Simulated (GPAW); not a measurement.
# Charge redistribution in GaNi₃

GaNi₃ in the cubic space group Pm3̄m, with a = 3.593 Å. The map shows the electron density less that of free, spherical, neutral atoms set at the same places, in a plane through a Ga atom and its nearest Ni neighbour. It comes from a PBE density from GPAW (a 450 eV cutoff and 7 × 7 × 7 k-points). The cell and the atoms were relaxed with PBE first. The run is spin-polarised and started ferromagnetic. Green marks more electrons than in the free atoms, pink fewer; grey discs hide the 0.65 Å about each nucleus in or near the plane.

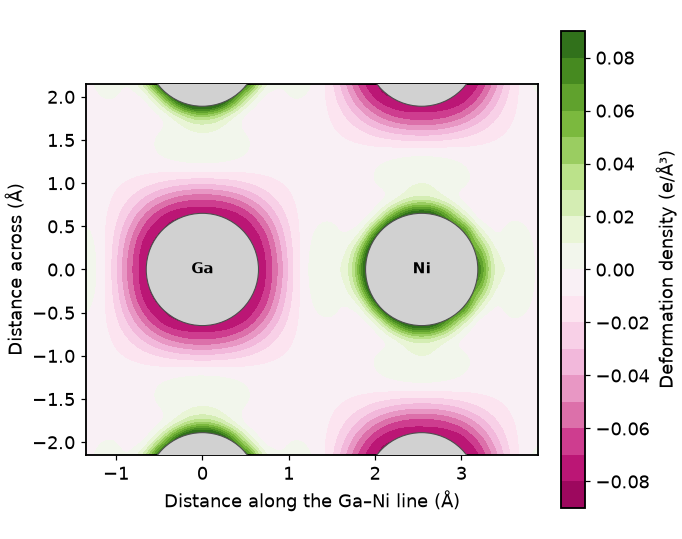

Ga and Ni are 2.54 Å apart. Halfway between them the deformation density is 0.006 e/Å³. Counted over the region closer to an atom than to any other, the charges are Ni −0.09 e and Ga +0.26 e (positive where electrons were lost). Whether GaNi₃ takes this structure at room conditions isn't tested here.

Values given without a source come from calculations.

Measured cost: 30 s on 4 MPI ranks of Arm Neoverse N1, shared host (GPAW, SCF and density, PBE, spin-polarised, GaNi3, 4 atoms, k-mesh 7×7×7, cutoff 450 eV).
